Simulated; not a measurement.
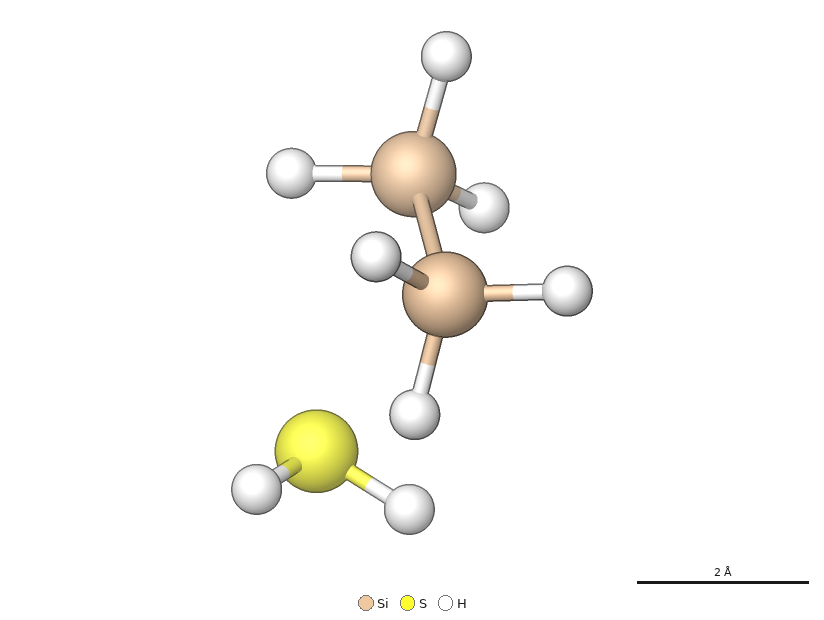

The computed structure is the end point of a PBE0-D4/def2-TZVP optimisation.

What does the picture show?

The species is H8SSi2. Judged by distances it falls into 2 fragments: Si2H6, H2S. Coordination: 2 Si tetrahedral; 1 S bent.

The PBE0-D4/def2-TZVP run behind this (11 atoms in its input) took 85 s of wall time on 4 threads of Arm Neoverse V2. The host was shared with other jobs. The program was a development build.
